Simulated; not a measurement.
# Anchor groups on (CH2)2 between Au (111), adatom

How much does the anchor group change the conductance?

How it was computed: unnamed code, plane waves with PAW datasets, PBE, no spin-orbit coupling. The bridge and the tips are relaxed, the rest of the electrodes held; T(E) comes from matching to semi-infinite leads, and G is the program's own average at 300 K. Faces are 3×3 cells of 47 to 74 metal atoms in all. The error column is the largest term of the program's estimate.

Results:

| ends | G (G₀) | error term of G (%) | gap of the free, hydrogen-closed molecule (eV) |
| --- | --- | --- | --- |
| nitrile ends | 0.001 | 116 | - |
| isocyanide ends | 0.0011 | 51 | - |
| amine ends | 0.011 | 56 | - |
| methyl sulfide ends | 0.02 | 47 | - |
| thiolate ends | 0.11 | 69 | 4.34 |
| direct metal-carbon ends | 0.93 | 40 | - |

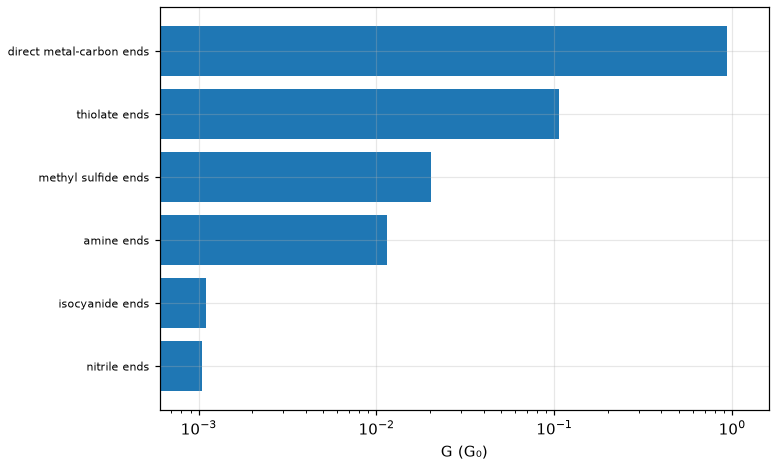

Conductance, on a logarithmic axis.

**Answer.** The conductance runs from 0.001 G₀ (nitrile ends) to 0.93 G₀ (direct metal-carbon ends), 2.9 decades.

Caveats: One built geometry a row, whose anchor torsions and contact lengths can move G severalfold; rows with an error term over 50 % are rough, and junctions over 400 %, saturated chains with a gauche kink, phenylene ethynylenes twisted by over 30°, acetylide ends, chain electrodes and runs without the program's own G are left out. Semilocal functionals put frontier levels too near the Fermi level, so values are too high as a rule, most of all where a resonance reaches the Fermi level. No row is spin-polarised. Runs on some systems are kept out of this data set and are not in the table, so it may lack members of the series.

Wall times in the study that this comes from, which may hold more runs than are used here (PBE, cutoff 420 eV), on shared hosts:

| run | formula | atoms | k-mesh | hardware | wall time |
| --- | --- | --- | --- | --- | --- |
| SCF, transmission and DOS | H4Au47C4N2 | 57 | 4×4×1 | 1 × NVIDIA GB200 (shared by up to 2 runs) with 16 threads of Arm Neoverse V2 | 3.6 min |
| SCF, transmission and DOS | H2Au37C2N | 84 | 4×4×1 | 1 × NVIDIA GB200 (shared by up to 2 runs) with 16 threads of Arm Neoverse V2 | 4 min |
| SCF, transmission and DOS | H4Au37CN | 86 | 4×4×1 | 1 × NVIDIA GB200 (shared by up to 2 runs) with 16 threads of Arm Neoverse V2 | 4.4 min |
| SCF, transmission and DOS | H5Au37C2S | 90 | 4×4×1 | 1 × NVIDIA GB200 (shared by up to 2 runs) with 16 threads of Arm Neoverse V2 | 3.6 min |
| relaxation of atoms | H3CS | 10 | 1×1×1 | 16 threads of Arm Neoverse N1 | 8.5 s |
| SCF, transmission and DOS | H4Au47C2S2 | 55 | 4×4×1 | 16 threads of Arm Neoverse N1 | 57 min |
| SCF, transmission and DOS | H2Au37C | 80 | 4×4×1 | 1 × NVIDIA GB200 (shared by up to 2 runs) with 16 threads of Arm Neoverse V2 | 3.8 min |
